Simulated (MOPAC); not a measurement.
# CH8AlBSi (SMILES CB[SiH2][AlH2]) at MNDOD

What is the vertical ionisation energy of CH8AlBSi at MNDOD? 

Program for the calculation: MOPAC 23.2.5.

12 further runs of the same task are left out: 1 that didn't finish, 11 set aside as unsound or not needed.

## 1. The molecule

The species is CH8AlBSi (12 atoms), meant as a singlet with charge 0. SMILES: `CB[SiH2][AlH2]`. The shape was relaxed beforehand at MNDOD. This is one conformer, not always the lowest.

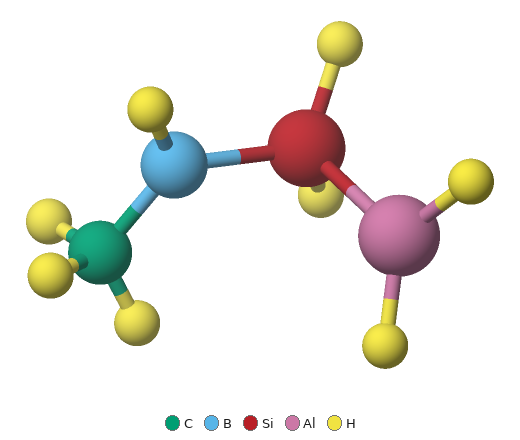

Viewed from a chosen angle; carbon teal, boron blue, silicon red, aluminium pink, hydrogen yellow.

## 2. The harmonic vibrations at MNDOD

Contents of calc.mop:

```
MNDOD SINGLET FORCE THERMO THREADS=1 AUX(PRECISION=6)
CH8AlBSi, MNDOD

C     -1.059862 +1     1.594900 +1     0.129012 +1
B     -0.054212 +1     0.644993 +1     0.792898 +1
Si     1.313711 +1    -0.302047 +1    -0.121580 +1
Al     0.177505 +1    -2.215489 +1    -0.570479 +1
H     -2.053596 +1     1.610010 +1     0.626154 +1
H     -1.227152 +1     1.415567 +1    -0.956508 +1
H     -0.611895 +1     2.616113 +1     0.239555 +1
H     -0.218850 +1     0.403800 +1     1.929635 +1
H      1.743938 +1     0.283740 +1    -1.355333 +1
H      2.475546 +1    -0.567956 +1     0.667120 +1
H      0.569374 +1    -3.457437 +1     0.066825 +1
H     -0.929699 +1    -2.162378 +1    -1.509026 +1
```

The run is started by

```
$ mopac calc.mop
```

calc.out:

```text
MOPAC v23.2.5
MNDOD CALCULATION RESULTS
[...]
           Empirical Formula: C H8 B Si Al  =    12 atoms
      MOLECULAR POINT GROUP   :   C1
[...]
 DIPOLE           X         Y         Z       TOTAL
 POINT-CHG.    -0.546     0.110     0.252     0.611
 HYBRID        -0.385    -0.431     0.231     0.623
 SUM           -0.931    -0.320     0.483     1.097
          GRADIENT NORM =   0.04346
[...]
         ENERGY IS NOT MEANINGFULL. ZERO POINT ENERGY PRINTED
[...]
 FREQUENCY           -15.00         Al 4 -- H 11         +21.9% (-99.9%)      2.1%
[...]
 FREQUENCY            48.46         C  1 -- B  2         +22.2% (999.0%)      0.0%
[...]
 FREQUENCY          2899.97         B  2 -- H  8         +97.9% (100.0%)    100.0%
[...]
 FREQUENCY          3200.65         C  1 -- H  7         +84.5% ( 94.0%)     99.8%
[...]
 FREQUENCY          3242.73         C  1 -- H  6         +54.8% ( 76.1%)     97.7%
[...]
 FREQUENCY          3306.16         C  1 -- H  5         +52.6% ( 70.5%)     98.3%
[...]
   TEMP. (K)   PARTITION FUNCTION   H.O.F.    ENTHALPY  HEAT CAPACITY ENTROPY
                                   KCAL/MOL   CAL/MOLE    CAL/K/MOL  CAL/K/MOL
 298.00  VIB.     0.1202D+04                  3441.2954    21.1634    25.6413
         ROT.     0.1547D+06                   888.3052     2.9809    26.7269
         INT.     0.1859D+09                  4329.6007    24.1443    52.3682
         TRA.     0.7705D+27                  1480.5087     4.9681    39.2645
         TOT.                       13.490    5810.1094    29.1124    91.6327
 200.00  VIB.     0.1668D+03                  1669.0248    14.8809    18.5130
         ROT.     0.8505D+05                   596.1780     2.9809    25.5382
[...]
           FORCE CONSTANT IN CARTESIAN COORDINATES (Millidynes/A)
    ATOM   CHEMICAL       X               Y               Z
   NUMBER   SYMBOL  FORCE CONSTANT  FORCE CONSTANT  FORCE CONSTANT
      1       C        8.411266        8.548924        7.637730
      2       B        7.515311        6.293975        2.147136
      3      Si        4.550112        4.333734        3.516204
      4      Al        3.358627        0.843571        3.158268
      5       H        1.532669        3.880614        1.910049
      6       H        1.624556        4.315815        1.336258
      7       H        0.924573        0.666495        5.322139
      8       H        1.470005        3.761982        0.272158
      9       H        0.878476        2.205263        0.712251
     10       H        2.551131        0.384541        0.887076
[...]
 * JOB ENDED NORMALLY *
[...]
```

Run time: 0.34 s. Hardware: 1 thread of Intel Xeon Platinum 8375C at 2.90GHz (Ice Lake), shared host.

## 3. The doublet cation: a single-point energy at MNDOD

Contents of calc.mop:

```
MNDOD CHARGE=1 DISP 1SCF DOUBLET UHF AUX(PRECISION=9) THREADS=1
CH8AlBSi energy

C -1.059862 1 1.594900 1 0.129012 1
B -0.054212 1 0.644993 1 0.792898 1
Si 1.313711 1 -0.302047 1 -0.121580 1
Al 0.177505 1 -2.215489 1 -0.570479 1
H -2.053596 1 1.610010 1 0.626154 1
H -1.227152 1 1.415567 1 -0.956508 1
H -0.611895 1 2.616113 1 0.239555 1
H -0.218850 1 0.403800 1 1.929635 1
H 1.743938 1 0.283740 1 -1.355333 1
H 2.475546 1 -0.567956 1 0.667120 1
H 0.569374 1 -3.457437 1 0.066825 1
H -0.929699 1 -2.162378 1 -1.509026 1
```

The run is started by

```
$ mopac calc.mop
```

calc.out, shortened:

```text
MOPAC v23.2.5
MNDOD CALCULATION RESULTS
[...]
           Empirical Formula: C H8 B Si Al  =    12 atoms
      MOLECULAR POINT GROUP   :   C1
[...]
     SCF FIELD WAS ACHIEVED
[...]
                              SUM =        241.12832 KCAL/MOL = FINAL HEAT OF FORMATION
          TOTAL ENERGY            =       -436.39856 EV
          ELECTRONIC ENERGY       =      -1542.21205 EV
          CORE-CORE REPULSION     =       1105.81349 EV
          COSMO AREA              =        147.14 SQUARE ANGSTROMS
          COSMO VOLUME            =        144.86 CUBIC ANGSTROMS
          IONIZATION POTENTIAL    =         16.119052 EV
          ALPHA SOMO LUMO (EV)    =        -16.119 -6.398
          BETA  SOMO LUMO (EV)    =        -16.590 -9.596
          NO. OF ALPHA ELECTRONS  =         11
          NO. OF BETA  ELECTRONS  =         10
          MOLECULAR WEIGHT        =         85.9512         POINT GROUP:  C1
[...]
                             CARTESIAN COORDINATES
   1    C       -1.059862000     1.594900000     0.129012000
[...]
              NET ATOMIC CHARGES AND DIPOLE CONTRIBUTIONS
  ATOM NO.   TYPE          CHARGE      No. of ELECS.   s-Pop       p-Pop       d-Pop
    1          C          -0.038906        4.0389     1.20625     2.83265
    2          B          -0.088990        3.0890     1.29307     1.79592
    3         Si           0.719865        3.2801     1.12846     1.98810     0.16357
    4         Al           0.828328        2.1717     0.93499     1.10822     0.12847
    5          H           0.080586        0.9194     0.91941
    6          H           0.040076        0.9599     0.95992
    7          H           0.093553        0.9064     0.90645
    8          H           0.017210        0.9828     0.98279
    9          H          -0.148137        1.1481     1.14814
   10          H          -0.141975        1.1420     1.14197
   11          H          -0.175229        1.1752     1.17523
   12          H          -0.186382        1.1864     1.18638
 DIPOLE           X         Y         Z       TOTAL
 POINT-CHG.    -0.001    -0.950    -0.422     1.040
 HYBRID         0.384     0.652     0.183     0.778
 SUM            0.383    -0.299    -0.239     0.541
[...]
                    (S**2)  =    0.758911
[...]
 * JOB ENDED NORMALLY *
[...]
```

Run time: 0.04 s. Hardware: 1 thread of Intel Xeon Platinum 8375C at 2.90GHz (Ice Lake), shared host.

## 4. Results

At MNDOD:

| quantity | value |
| --- | --- |
| run 2, MNDOD: heat of formation | 13.5 kcal/mol |
| run 2, MNDOD: lowest harmonic wavenumber | 15i cm⁻¹ (imaginary) |
| run 2, MNDOD: highest harmonic wavenumber | 3306 cm⁻¹ |
| doublet cation: total energy | -16.03735 Eh |
| doublet cation: HOMO energy (over α and β) | -16.12 eV |
| doublet cation: LUMO energy (over α and β) | -9.60 eV |
| doublet cation: heat of formation | 241.1 kcal/mol |
| doublet cation: ⟨S²⟩ | 0.759 |
| vertical ionisation energy (to the doublet cation) | 9.871 eV |

What this shows: Removing an electron at fixed nuclei costs 9.87 eV (952 kJ/mol). 1 mode is imaginary (lowest 15i cm⁻¹); so small a value may be numerical noise or a very soft motion.
